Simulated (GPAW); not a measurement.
# SiO₂: crystal density minus free atoms

SiO₂ (space group P4₂/mnm, No. 136), with a = 4.249 Å and c = 2.703 Å. Plotted is the PBE density from GPAW (a 550 eV cutoff and 5 × 5 × 7 k-points) minus the superposed densities of free spherical atoms, in a plane that holds the shortest Si–O distance. The cell and the atoms were relaxed with PBE first. Red marks more electrons than in the free atoms, blue fewer; grey discs hide the 0.65 Å about each nucleus in or near the plane.

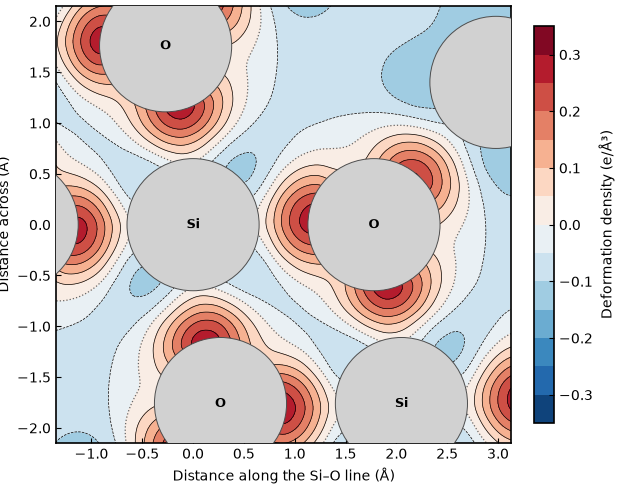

## Exercises

1. Does electron density gather or thin out halfway between Si and O?
2. What would the map show for atoms that didn't interact?
3. How far apart are Si and O?

## Answers

1. It gathers: the map stands at 0.179 e/Å³ there.
2. Zero everywhere, since the free atoms' density is taken off.
3. 1.78 Å, read along the horizontal axis.

Such a ridge between two nuclei is what a covalent bond looks like: electrons are shared there. Summed over the region nearest to each atom, the charges are O −0.21 e and Si +0.42 e (positive: electrons lost). In the whole cell, more than half an ångström from the nuclei, the deformation density runs from −0.160 to 0.328 e/Å³.

Unless a measurement is named, the values are calculated.

Cost of the run (GPAW, SCF and density, PBE, SiO2, 6 atoms, k-mesh 7×5×5, cutoff 550 eV): 8.5 s of wall time on 4 MPI ranks of Intel Xeon Platinum 8488C (Sapphire Rapids), shared host.
